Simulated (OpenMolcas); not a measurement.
Multiconfigurational calculation, with input and output: Ag²⁺ complex

Ag²⁺ with 6 ligands (CN; octahedron, 2.32 Å), neutralised by 6 outer point charges of +0.67 e, whose field is part of the energies. Computed at this level: state-averaged SS-CASPT2, IPEA shift 0.25, sigma2 shift 0.3 hartree, closed shells 4s 4p of the metal and the valence shells of the ligands correlated, active space 9 electrons in the shell 4d, basis ANO-RCC-VTZP on the metal and ANO-RCC-VDZP on the ligands, DKH2 scalar Hamiltonian, spin-orbit coupling by RASSI with atomic mean-field integrals (OpenMolcas).

Input:
```
&GATEWAY
Coord
13

Ag 0.0 0.0 0.0
C 2.320000 0.000000 0.000000
N 3.480000 0.000000 0.000000
C 0.000000 2.320000 0.000000
N 0.000000 3.480000 0.000000
C -2.320000 0.000000 0.000000
N -3.480000 0.000000 0.000000
C 0.000000 -2.320000 0.000000
N 0.000000 -3.480000 0.000000
C 0.000000 0.000000 2.320000
N 0.000000 0.000000 3.480000
C 0.000000 0.000000 -2.320000
N 0.000000 0.000000 -3.480000
Basis=Ag.ANO-RCC-VTZP,C.ANO-RCC-VDZP,N.ANO-RCC-VDZP
Group=XYZ
NoMove
AngMom=0.0 0.0 0.0
AMFI
RICD
XField
3 Angstrom 0
6.280000 0.000000 0.000000 0.666667
0.000000 6.280000 0.000000 0.666667
0.000000 0.000000 6.280000 0.666667
&SEWARD
&RASSCF
FileOrb=start.orb
Symmetry=1
Spin=2
nActEl=9 0 0
Inactive=30 30
Ras2=5 0
CIRoot=5 5 1
SDav=5
CIMx=300
Iter=150 100
PrWF=0.3
OrbListing=Nothing
MaxOrb=0
LevShft=1.0
>>> COPY $Project.JobIph JOB001
&RASSI
NrOfJobIphs=1 5
1 2 3 4 5
IphNames
JOB001
EJob
SpinOrbit
DIPRint=1.0
SOCoupling=1000.0
Subsets=2
Property=9
'ANGMOM' 1 'ANGMOM' 2 'ANGMOM' 3 'MLTPL  1' 1 'MLTPL  1' 2 'MLTPL  1' 3
'AMFI' 1 'AMFI' 2 'AMFI' 3
SOProperty=3
'ANGMOM' 1 'ANGMOM' 2 'ANGMOM' 3
>>> COPY JOB001 $Project.JobIph
&CASPT2
Multistate=5 1 2 3 4 5
NoMult
Frozen=14 12
IPEA=0.25
Sig2=0.3
MaxIter=60
WThr=0.0 0.3 0.05
PrWF=0.5
NoMix
```

The file start.orb holds starting orbitals from an earlier step. A driver script formed the levels outside the program, from RASSI's spin-orbit matrix and the CASPT2 energies (for multi-state variants, the effective Hamiltonian), averaged over the components of each term or state. The log and the time are those of the CASPT2 step.

Hardware: 1 thread of Arm Neoverse V1, 24 GiB of memory available, shared host.

Run as:
```bash
OMP_NUM_THREADS=1 MOLCAS_MEM=2457 MOLCAS_PROJECT=a pymolcas a.inp > a.log  # once for each step of the input, in one work folder
```

Log (extracts):
```
--- CASPT2 ---
Orbital specifications:
      -----------------------

      Symmetry species                           1   2
                                                ag  au
      Frozen orbitals                           14  12
      Inactive orbitals                         16  18
      Active orbitals                            5   0
      Secondary orbitals                        85  86
      Deleted orbitals                           0   0
      Number of basis functions                120 116
Type of calculation                        SS-CASPT2
      Fock operator                              state-specific
      IPEA shift                                 0.25
      Real shift                                 0.00
      Imaginary shift                            0.00
      Sigma^2 regularizer                        0.30
      The input orbitals will be transformed to quasi-canonical
Reference energy:       -5867.0872459293
      E2 (Non-variational):      -2.3771680474
      Shift correction:          -0.0000164791
      E2 (Variational):          -2.3771845265
      Total energy:           -5869.4644304558
      Residual norm:              0.0000006148
      Reference weight:           0.55779
      Contributions to the CASPT2 correlation energy
      Active & Virtual Only:         -0.2196254596
      One Inactive Excited:          -0.3373637441
      Two Inactive Excited:          -1.8201788437
Reference energy:       -5867.0872459291
      E2 (Non-variational):      -2.3771281216
      Shift correction:          -0.0000160395
      E2 (Variational):          -2.3771441611
      Total energy:           -5869.4643900902
      Residual norm:              0.0000009367
      Reference weight:           0.55781
      Contributions to the CASPT2 correlation energy
      Active & Virtual Only:         -0.2195852969
      One Inactive Excited:          -0.3373655923
      Two Inactive Excited:          -1.8201772324
::    CASPT2 Root  1     Total energy:  -5869.46443046
::    CASPT2 Root  2     Total energy:  -5869.46439009
::    CASPT2 Root  3     Total energy:  -5869.35946103
::    CASPT2 Root  4     Total energy:  -5869.35941289
::    CASPT2 Root  5     Total energy:  -5869.35890365
```

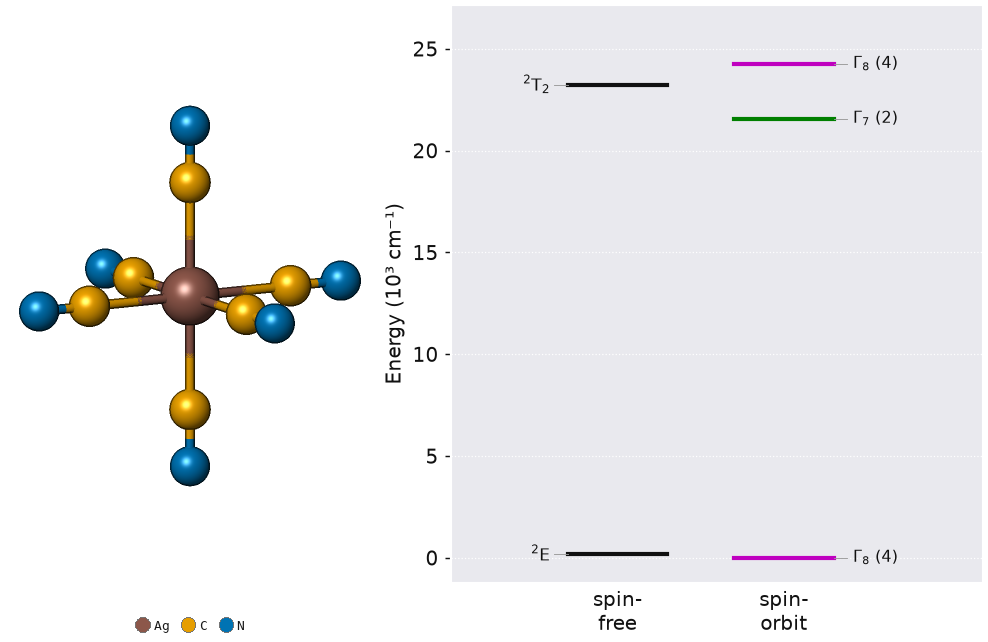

Ag²⁺ (4d⁹) with 6 ligands, CN⁻ (bound by C), at 2.32 Å (arrangement: octahedron, Oh), neutralised by outer point charges of +0.67 e, and its levels. Labels give the representation in O, Td, D4 or D3 as the site allows (double group for half-integer spin) where it could be assigned and, in brackets, the degeneracy; spin-free states, where drawn, share the zero of the spin-orbit levels. The ground level is Γ₈, 4-fold degenerate, 100 % from states of spin multiplicity 2. The next level lies at 21,600 cm⁻¹ (Γ₇). The lowest spin-free state is ²E; of the same spin there follows at 23,100 cm⁻¹ (²T₂) above it. A ligand-field fit to the spin-free states gives |10Dq| = 23,100 cm⁻¹.

Key numbers:

```
                                 quantity                value
                                  outcome            converged
      energy of the lowest spin-free term  −5869.46441 hartree
    energy of the lowest spin-orbit level  −5869.46518 hartree
                CASPT2 correlation energy      −2.3772 hartree
largest spread among components of a term           122.3 cm⁻¹
                  lowest reference weight                0.558
                                wall time                 93 s
                              peak memory              0.4 GiB
```

Notes:

The components of ²T2, which symmetry makes degenerate, are split by 122 cm⁻¹ in CASPT2. This is an artefact; the levels of such states rest on averages and are uncertain by about as much. To bear in mind: orbital doublet at a regular site, Jahn-Teller distortion not allowed for; covalent bonds, ligand orbitals missing from the active space; distances are set from ionic radii, not optimised.
